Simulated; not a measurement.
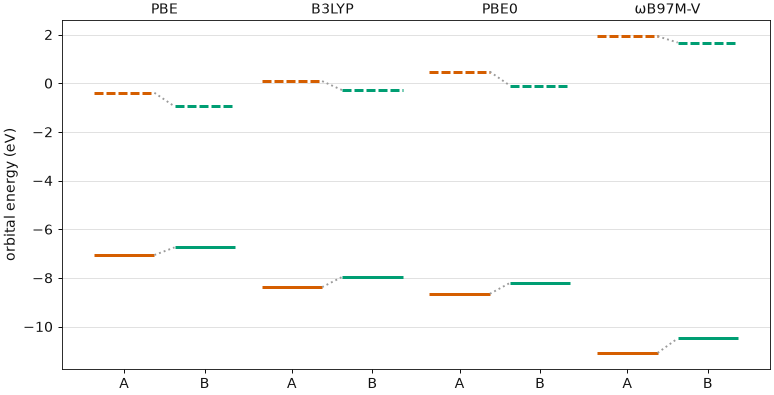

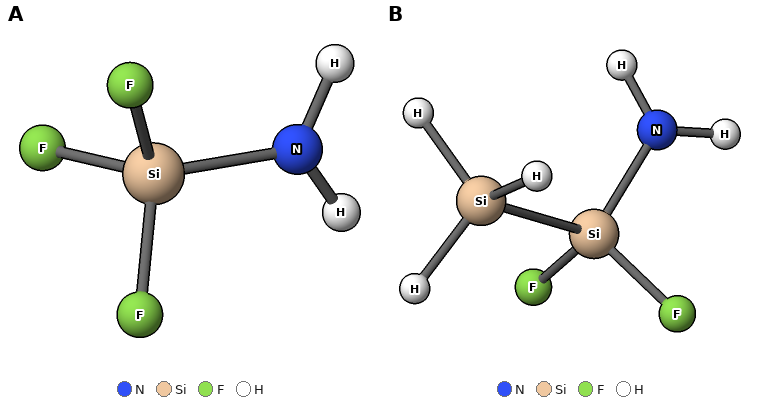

One change: A, SiNH₂F₃ (SMILES N[Si](F)(F)F), becomes B, Si₂NH₅F₂ (SMILES N[Si](F)(F)[SiH3]). F on Si is replaced by SiH₃. HOMO (solid) and LUMO (dashed) computed in def2-TZVPP at PBE0-D4/def2-TZVP geometries, both minima by their frequencies, gas phase. Empty levels above zero depend strongly on the basis.

**What does the change do to HOMO and LUMO?**

PBE: the HOMO rises by 0.31 eV, the LUMO falls by 0.56 eV, and the separation goes from 6.67 to 5.80 eV. B3LYP: the HOMO rises by 0.42 eV, the LUMO falls by 0.37 eV, and the separation goes from 8.47 to 7.67 eV. PBE0: the HOMO rises by 0.45 eV, the LUMO falls by 0.57 eV, and the separation goes from 9.13 to 8.11 eV. ωB97M-V: the HOMO rises by 0.60 eV, the LUMO falls by 0.26 eV, and the separation goes from 13.01 to 12.16 eV.

**Do the functionals agree on the effect?**

They agree on the direction for both levels; the HOMO shift lies between 0.31 and 0.60 eV and the LUMO shift between −0.57 and −0.26 eV, while the separations themselves differ by up to 6.4 eV between functionals.
